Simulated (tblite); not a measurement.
## Geometry relaxation of C₂H₄Br₂O₂Si₂

C₂H₄Br₂O₂Si₂, computed with GFN2-xTB geometry optimisation, gas phase (tblite 0.8.0).

It belongs to a series of runs on one base structure; here: CH2 replaced by C=O.

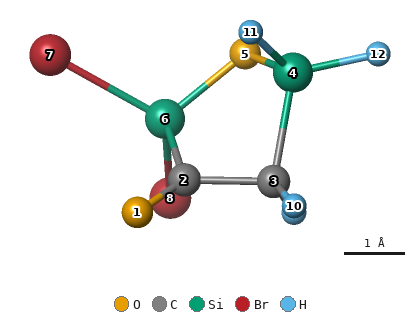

The structure as given in the input (ball-and-stick view, seen at a tilt; atoms are numbered from 1 in the order of the input). Bond lengths as drawn: Br–Si 2.23 to 2.26 Å, C–C 1.50 Å, C–H 1.09 to 1.11 Å, C–O 1.21 Å, C–Si 1.86 to 1.87 Å, H–Si 1.44 to 1.47 Å and O–Si 1.71 to 1.74 Å.

Input file
```
{"job": {"kind": "relax", "xc": "GFN2-xTB", "basis": "xTB"}, "charge": 0, "multiplicity": 1}
O      0.130400    -0.873500    -2.220000
C      0.149700    -0.582800    -1.048500
C     -0.843100    -0.960800     0.016800
Si    -1.076900     0.726800     0.798900
O      0.539600     1.124200     1.194000
Si     1.426400     0.386200    -0.112700
Br     2.335600     1.904900    -1.462200
Br     2.911000    -1.054200     0.789400
H     -0.317500    -1.611300     0.709600
H     -1.775600    -1.373000    -0.427800
H     -1.514800     1.628300    -0.234100
H     -1.963600     0.684500     1.970700
```

The first line tells a small driver script what to run in tblite; the rest is the geometry in Å.

Launch command:
```bash
OMP_NUM_THREADS=1 python <driver script> task.json out
```

The program's output
```
step      E/eV     max force
  0    -713.35552    2.935
  1    -713.60952    1.907
  2    -713.71624    1.450
  3    -713.76066    0.921
  4    -713.79931    0.696
  5    -713.84823    0.518
  6    -713.87233    0.687
  7    -713.92237    0.735
  8    -713.94942    0.486
  9    -713.97572    0.338
 10    -713.99218    0.288
 11    -714.00661    0.301
 12    -714.01917    0.302
 13    -714.02897    0.262
 14    -714.03520    0.203
 15    -714.03908    0.155
 16    -714.04260    0.150
 17    -714.04741    0.232
 18    -714.05350    0.289
 19    -714.05944    0.251
 20    -714.06398    0.164
 21    -714.06769    0.169
 22    -714.07113    0.146
 23    -714.07454    0.148
 24    -714.07796    0.152
 25    -714.08131    0.145
 26    -714.08464    0.164
 27    -714.08827    0.167
 28    -714.09258    0.214
 29    -714.09737    0.243
 30    -714.10145    0.200
 31    -714.10453    0.122
 32    -714.10715    0.109
 33    -714.10915    0.120
 34    -714.11090    0.103
 35    -714.11238    0.074
 36    -714.11335    0.075
 37    -714.11399    0.072
 38    -714.11458    0.081
 39    -714.11520    0.079
 40    -714.11582    0.097
 41    -714.11640    0.083
 42    -714.11678    0.064
 43    -714.11712    0.069
 44    -714.11752    0.076
 45    -714.11781    0.037
 46    -714.11795    0.027
 47    -714.11801    0.026
 48    -714.11807    0.032
 49    -714.11816    0.035
 50    -714.11823    0.026
 51    -714.11829    0.021
 52    -714.11833    0.024
 53    -714.11838    0.025
 54    -714.11842    0.018
 55    -714.11845    0.016
 56    -714.11848    0.013
 57    -714.11851    0.017
 58    -714.11854    0.020
 59    -714.11858    0.017
 60    -714.11863    0.015
 61    -714.11867    0.015
 62    -714.11870    0.015
 63    -714.11874    0.016
 64    -714.11878    0.018
 65    -714.11883    0.017
 66    -714.11891    0.026
 67    -714.11902    0.027
 68    -714.11913    0.028
 69    -714.11920    0.024
 70    -714.11925    0.017
 71    -714.11929    0.021
 72    -714.11936    0.022
 73    -714.11942    0.018
 74    -714.11946    0.009
```

Trajectory as extended XYZ (Å, eV, eV/Å), 9 of the 75 frames kept, from step=0 to step=74
```
12
Properties=species:S:1:pos:R:3:forces:R:3 step=0 energy=-713.35552
O     0.1304   -0.8735   -2.2200   -0.2010   0.2730   0.3040
C     0.1497   -0.5828   -1.0485   -0.4910  -1.2150  -0.1700
C    -0.8431   -0.9608    0.0168   -0.6530  -0.0340  -1.2860
Si   -1.0769    0.7268    0.7989    0.1180   0.6960   1.4920
O     0.5396    1.1242    1.1940   -0.2770  -1.5380  -2.4840
Si    1.4264    0.3862   -0.1127    1.3290   1.4870   1.6980
Br    2.3356    1.9049   -1.4622   -0.1780  -0.2680   0.5250
Br    2.9110   -1.0542    0.7894   -0.5010   0.6460  -0.2090
H    -0.3175   -1.6113    0.7096   -0.3630  -0.3230   0.0300
H    -1.7756   -1.3730   -0.4278    0.7420  -0.1860   0.4920
H    -1.5148    1.6283   -0.2341   -0.0850   0.3810  -0.2160
H    -1.9636    0.6845    1.9707    0.5600   0.0800  -0.1750
12
Properties=species:S:1:pos:R:3:forces:R:3 step=9 energy=-713.97572
O     0.1039   -0.8419   -2.2292   -0.2080  -0.1790  -0.0440
C     0.1645   -0.6800   -1.0375    0.1770   0.0080  -0.1680
C    -0.8921   -0.9883   -0.0328   -0.1300   0.0310   0.0740
Si   -1.1423    0.7326    0.7804    0.1820   0.0610  -0.1330
O     0.4848    1.0226    0.9374    0.0260   0.1420   0.1650
Si    1.4996    0.3596   -0.1471    0.1200   0.0210   0.1440
Br    2.3806    1.9736   -1.3503   -0.0400  -0.1830   0.1770
Br    2.9628   -0.9337    0.8852   -0.0940   0.2560  -0.0140
H    -0.4835   -1.6524    0.7335    0.0560   0.0580   0.0160
H    -1.7549   -1.4769   -0.4595   -0.2320  -0.0250  -0.2440
H    -1.5490    1.7474   -0.1996   -0.1300  -0.1790   0.1890
H    -1.7732    0.7367    2.0935    0.2730  -0.0110  -0.1640
12
Properties=species:S:1:pos:R:3:forces:R:3 step=18 energy=-714.05350
O     0.0754   -0.9145   -2.2445    0.0090  -0.0910  -0.0530
C     0.1476   -0.7177   -1.0597    0.2080   0.0960  -0.0640
C    -0.9258   -0.9797   -0.0651   -0.0700  -0.0100   0.0240
Si   -1.1202    0.7372    0.7619   -0.0710  -0.0100  -0.0350
O     0.4902    1.0315    0.9096    0.0620   0.0900  -0.0180
Si    1.4897    0.3287   -0.1603    0.1720   0.0470   0.0420
Br    2.4209    1.9585   -1.2803    0.0120  -0.0260  -0.0660
Br    2.9894   -0.8087    0.9698   -0.0410   0.0170   0.0120
H    -0.5494   -1.6518    0.7069    0.0590  -0.0390   0.0640
H    -1.7802   -1.4497   -0.5314   -0.2720   0.0220  -0.0950
H    -1.6527    1.7348   -0.1573   -0.0190  -0.0550   0.0320
H    -1.5837    0.7307    2.1245   -0.0490  -0.0400   0.1570
12
Properties=species:S:1:pos:R:3:forces:R:3 step=28 energy=-714.09258
O     0.1756   -1.0365   -2.2341   -0.0340  -0.0500   0.0670
C     0.1725   -0.7403   -1.0686    0.1030   0.1270   0.0290
C    -0.9621   -0.9393   -0.1076    0.0880  -0.0980  -0.0340
Si   -1.1174    0.7187    0.8186    0.0260   0.0250  -0.0390
O     0.4781    1.1119    0.8274    0.0950   0.0180   0.0280
Si    1.5033    0.3481   -0.1720    0.0060   0.0150  -0.0070
Br    2.4902    1.9127   -1.3456   -0.0420  -0.0860  -0.0190
Br    2.9763   -0.7126    1.0722   -0.0940   0.0200  -0.0510
H    -0.6342   -1.6858    0.6186   -0.0150  -0.0810   0.0350
H    -1.8554   -1.3125   -0.6020    0.0100  -0.0220  -0.0750
H    -1.7708    1.6708   -0.0534   -0.1080   0.1830  -0.0260
H    -1.4549    0.6639    2.2204   -0.0340  -0.0500   0.0920
12
Properties=species:S:1:pos:R:3:forces:R:3 step=37 energy=-714.11399
O     0.2526   -1.1248   -2.1895    0.0400  -0.0190   0.0230
C     0.2130   -0.7502   -1.0472   -0.0240   0.0630   0.0000
C    -0.9632   -0.9240   -0.1247    0.0130  -0.0080  -0.0450
Si   -1.1207    0.7184    0.8394    0.0200  -0.0100   0.0010
O     0.4608    1.1851    0.7805    0.0090  -0.0190  -0.0320
Si    1.5005    0.3895   -0.1738   -0.0100  -0.0340  -0.0160
Br    2.5200    1.8513   -1.4407   -0.0350  -0.0190   0.0130
Br    2.9243   -0.6698    1.1180   -0.0050   0.0110   0.0040
H    -0.7095   -1.7352    0.5650    0.0040   0.0640   0.0330
H    -1.8393   -1.2417   -0.6885   -0.0130  -0.0110  -0.0010
H    -1.8594    1.7104    0.0757    0.0100   0.0180   0.0100
H    -1.3778    0.5902    2.2598   -0.0080  -0.0370   0.0110
12
Properties=species:S:1:pos:R:3:forces:R:3 step=46 energy=-714.11795
O     0.2863   -1.1585   -2.1793   -0.0050  -0.0220  -0.0060
C     0.2190   -0.7531   -1.0488   -0.0060   0.0240   0.0110
C    -0.9696   -0.9085   -0.1419    0.0140  -0.0070  -0.0050
Si   -1.1225    0.7231    0.8414    0.0010  -0.0080   0.0040
O     0.4567    1.1938    0.7690    0.0000  -0.0070  -0.0060
Si    1.4973    0.3884   -0.1749    0.0060  -0.0050   0.0090
Br    2.5074    1.8340   -1.4638    0.0000   0.0120  -0.0020
Br    2.9135   -0.6580    1.1342    0.0110   0.0070   0.0050
H    -0.7181   -1.7031    0.5676   -0.0110  -0.0130  -0.0100
H    -1.8396   -1.2376   -0.7087   -0.0100   0.0060   0.0200
H    -1.8687    1.7372    0.1173    0.0040   0.0160   0.0010
H    -1.3605    0.5415    2.2618   -0.0040  -0.0050  -0.0200
12
Properties=species:S:1:pos:R:3:forces:R:3 step=56 energy=-714.11848
O     0.2924   -1.1755   -2.1739    0.0000  -0.0090  -0.0010
C     0.2198   -0.7579   -1.0483    0.0000   0.0050  -0.0090
C    -0.9722   -0.9067   -0.1447    0.0000   0.0040   0.0020
Si   -1.1212    0.7238    0.8404   -0.0010  -0.0090   0.0040
O     0.4571    1.1944    0.7639    0.0000  -0.0010   0.0060
Si    1.4987    0.3871   -0.1768    0.0020   0.0040   0.0030
Br    2.5052    1.8366   -1.4655   -0.0040   0.0000  -0.0010
Br    2.9185   -0.6442    1.1404    0.0080   0.0010  -0.0030
H    -0.7259   -1.7077    0.5596   -0.0120   0.0010   0.0050
H    -1.8464   -1.2280   -0.7096    0.0080   0.0010  -0.0050
H    -1.8661    1.7490    0.1304    0.0040   0.0010  -0.0060
H    -1.3586    0.5284    2.2582   -0.0040   0.0020   0.0070
12
Properties=species:S:1:pos:R:3:forces:R:3 step=65 energy=-714.11883
O     0.3001   -1.1954   -2.1658    0.0140   0.0010  -0.0010
C     0.2223   -0.7632   -1.0461   -0.0010   0.0090   0.0080
C    -0.9754   -0.9029   -0.1484   -0.0140   0.0030   0.0100
Si   -1.1200    0.7227    0.8451   -0.0060  -0.0110  -0.0080
O     0.4592    1.1900    0.7712    0.0060  -0.0070   0.0010
Si    1.4983    0.3884   -0.1770    0.0090  -0.0030   0.0030
Br    2.4969    1.8403   -1.4698   -0.0110   0.0010  -0.0010
Br    2.9315   -0.6307    1.1350    0.0060  -0.0060  -0.0040
H    -0.7440   -1.7097    0.5538    0.0080  -0.0070   0.0080
H    -1.8471   -1.2168   -0.7211   -0.0070   0.0080  -0.0070
H    -1.8561    1.7539    0.1354   -0.0100   0.0090  -0.0060
H    -1.3646    0.5229    2.2615    0.0060   0.0030  -0.0040
12
Properties=species:S:1:pos:R:3:forces:R:3 step=74 energy=-714.11946
O     0.3229   -1.2199   -2.1477   -0.0020   0.0020   0.0090
C     0.2289   -0.7714   -1.0353   -0.0050  -0.0020  -0.0040
C    -0.9831   -0.8984   -0.1527    0.0010   0.0000  -0.0020
Si   -1.1214    0.7237    0.8453    0.0050  -0.0020   0.0070
O     0.4650    1.1705    0.7968    0.0050   0.0010  -0.0020
Si    1.5003    0.3848   -0.1677    0.0050  -0.0070   0.0000
Br    2.4588    1.8512   -1.4747   -0.0020   0.0070  -0.0040
Br    2.9696   -0.6235    1.1110   -0.0020  -0.0010   0.0040
H    -0.7700   -1.7124    0.5479   -0.0010   0.0030  -0.0070
H    -1.8515   -1.1973   -0.7386    0.0040  -0.0030   0.0000
H    -1.8381    1.7658    0.1307   -0.0050   0.0030  -0.0030
H    -1.3801    0.5262    2.2592   -0.0020   0.0010   0.0000
```

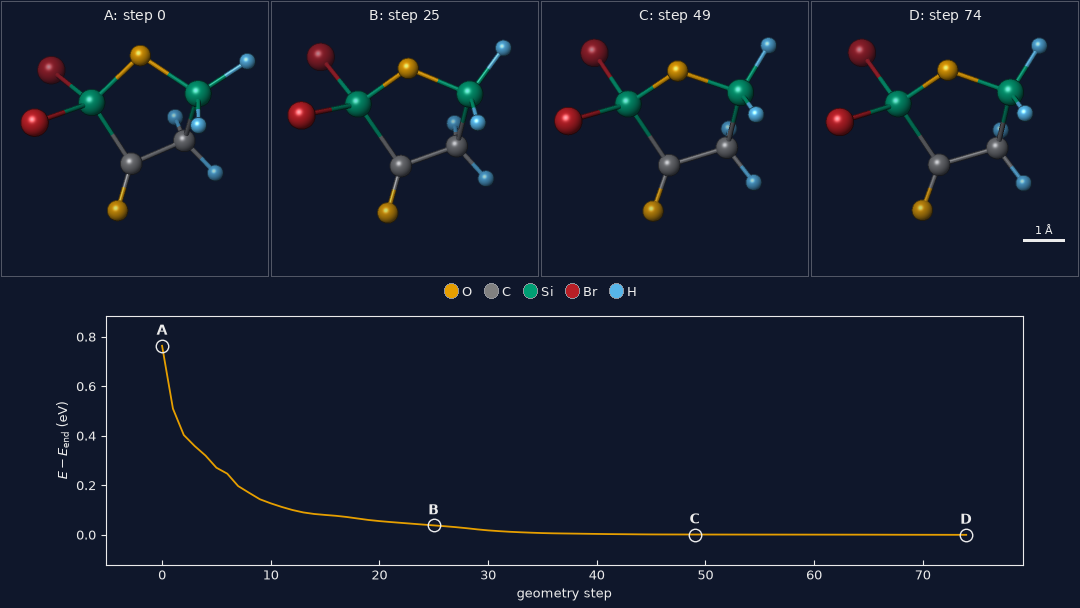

Frames of the relaxation (ball-and-stick view, seen at a tilt) above the curves, on which the letters mark them (steps are counted from 0).

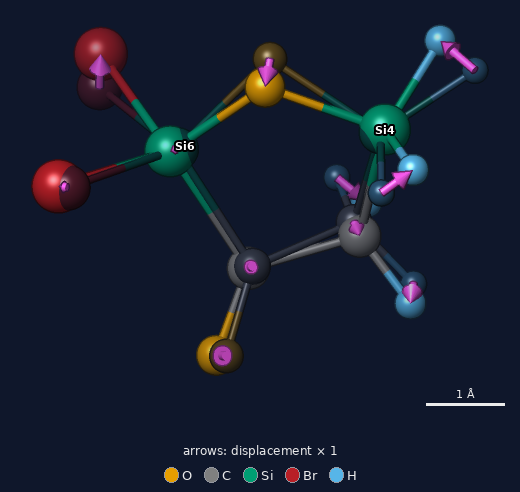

Start (faint) and end (solid) with the displacements as pink arrows, at true length (ball-and-stick view, seen at a tilt). The two geometries are laid on each other by the best rigid fit. The atom that moves furthest after the best rigid fit is H12 (0.68 Å). Largest moves by element: H 0.68 Å, Br 0.52 Å, O 0.40 Å, C 0.24 Å, Si 0.09 Å. Among the contacts that change: O5–Si6 1.743 → 1.618 Å, C2–Si6 1.856 → 1.925 Å, Si6–Br8 2.257 → 2.193 Å, Si4–O5 1.711 → 1.649 Å. Among the angles that change: Si4–O5–Si6 102.1° → 120.1°, O5–Si4–H12 113.1° → 103.7°, H9–C3–H10 116.0° → 107.2°. The energy falls by 0.764 eV in 74 geometry steps. The largest force component goes from 2.5 to 0.009 eV/Å. (Atoms are counted from 1 in the order of the input.)

Summary

```csv
quantity,value
outcome,converged
total energy,−714.1195 eV
hardware,"1 CPU thread, shared host"
wall time,1.3 s
peak memory,0.18 GiB
```

Hardware used: one thread of Arm Neoverse N1. The machine was shared with other jobs.
